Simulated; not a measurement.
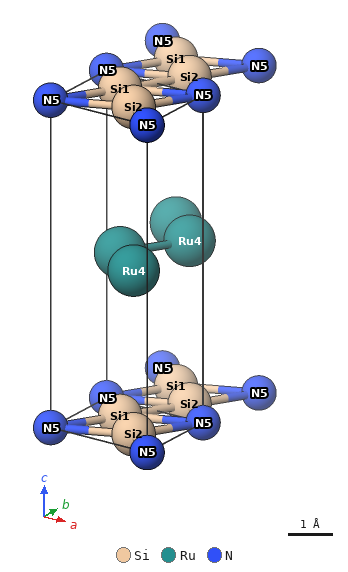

Starting structure of a crystal of Si₂Ru₂N (a generated structure, set up in P6/mmm) (coarse preliminary run). The picture is a ball-and-stick view of the cell of the calculation, repeated 1 × 2 × 1 with one cell outlined, seen slightly off an axis.

Level of theory: DFT PBE, scalar-relativistic, plane waves, PAW.

The input:
```yaml
crystal:
  lattice:
    - [3.51599627, 0.0, 0.0]
    - [-1.75799814, 3.04494209, 0.0]
    - [0.0, 0.0, 7.63284723]
  atoms:
    - { symbol: Si, position: [0.33333333, 0.66666667, 0.0] }
    - { symbol: Si, position: [0.66666667, 0.33333333, 0.0] }
    - { symbol: Ru, position: [0.33333333, 0.66666667, 0.5], spin: 1.0 }
    - { symbol: Ru, position: [0.66666667, 0.33333333, 0.5], spin: 1.0 }
    - { symbol: "N", position: [0.0, 0.0, 0.0] }
basis:
  ecutwfc: 420
kpoints:
  mp_grid: { grid: [6, 6, 2] }
hamiltonian:
  xc: pbe
scf:
  occupations: { method: gaussian, width: 0.1 }
  lower_state_search: "off"
output:
  forces: true
  stress: true
  eigenvalues: true
  populations: true
magnetization:
  spin_polarized: true
relax:
  adjacent_minimum: "off"
  f_tol: 0.04
  max_steps: 70
  cell: { stress_tol: 0.4 }
```

Command:
```bash
dft run input.yaml --threads 1 --pin off --max-ram 2560MiB --backend cpu --events-out ev --progress --plain --runs-dir out
```

What does the optimiser find from here?

No atom moves by more than 0.005 Å relative to the cell. The drawn cell changes as follows: a = b 3.516 → 4.164 Å (+18.4 %), c 7.633 → 4.946 Å (−35.2 %); the volume changes by −9.1 %. Some distances before and after: Si1–Ru3 3.816 → 2.473 Å, Ru3–Ru4 2.030 → 2.404 Å, Si1–Si2 2.030 → 2.404 Å, Si1–N5 2.030 → 2.404 Å. New near contacts form, among them: Si1–Ru3 (3.82 → 2.47 Å), Si2–Ru4 (3.82 → 2.47 Å). The space group stays P6/mmm (No. 191). The energy falls by 1692 meV per atom in 12 accepted moves (14 points after the start). All forces vanish by symmetry, so only the cell relaxes. Pressure: 60.27 GPa at the start and 0.05 GPa at the end. At 2 points the geometry stayed and the basis and grid were re-selected for the new cell (energy shift of 23.7 meV per atom at most each time). The program noted that the starting moments weren't kept. The run may lie on a higher electronic state than the lowest, so the end point isn't shown to be the ground-state structure. The run took 3.2 min on 1 thread of Intel(R) Xeon(R) Processor @ 2.50GHz (Skylake/Cascade Lake) (shared host), peak memory 0.41 GiB.

History of the run:

| step | E − E(0), meV/atom | pressure, GPa | volume, Å³/atom | note |
| --- | --- | --- | --- | --- |
| 0 | 0.00 | 60.27 | 16.343 |  |
| 1 | -698.90 | 27.82 | 17.852 |  |
| 2 | -1044.69 | 9.18 | 18.389 |  |
| 3 | -1184.67 | 1.89 | 18.162 |  |
| 4 | -1300.34 | -1.74 | 17.589 |  |
| 5 | -1419.96 | -3.33 | 16.839 |  |
| 6 | -1536.09 | -3.02 | 16.006 |  |
| 7 | -1628.49 | -0.36 | 15.141 |  |
| 8 | -1661.77 | -3.30 | 14.950 |  |
| 9 | -1665.10 | 0.57 | 14.627 |  |
| 10 | -1665.15 | 0.00 | 14.680 |  |
| 11 | -1688.90 | 2.16 | 14.680 | same geometry, new basis |
| 12 | -1691.61 | 0.43 | 14.820 |  |
| 13 | -1691.80 | 0.04 | 14.852 |  |
| 14 | -1691.99 | 0.05 | 14.852 | same geometry, new basis |

Final geometry:

```xyz
5
Lattice="4.1640 0.0000 0.0000 -2.0820 3.6061 0.0000 0.0000 0.0000 4.9456" Properties=species:S:1:pos:R:3 pbc="T T T"
Si    0.0000    2.4041    0.0000
Si    2.0820    1.2020    0.0000
Ru    0.0000    2.4041    2.4728
Ru    2.0820    1.2020    2.4728
N     4.1640    0.0000    0.0000
```

The end point in the same view:

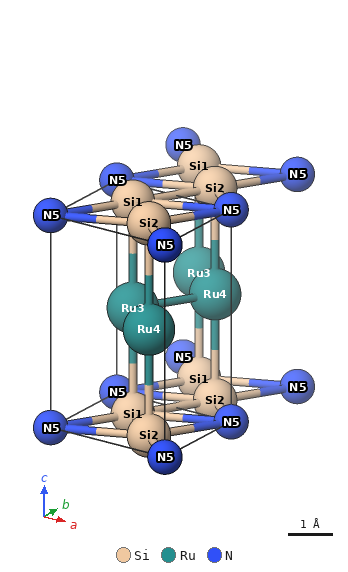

Limits of the set-up: the k-point mesh may be coarse for a cell with partly filled bands.
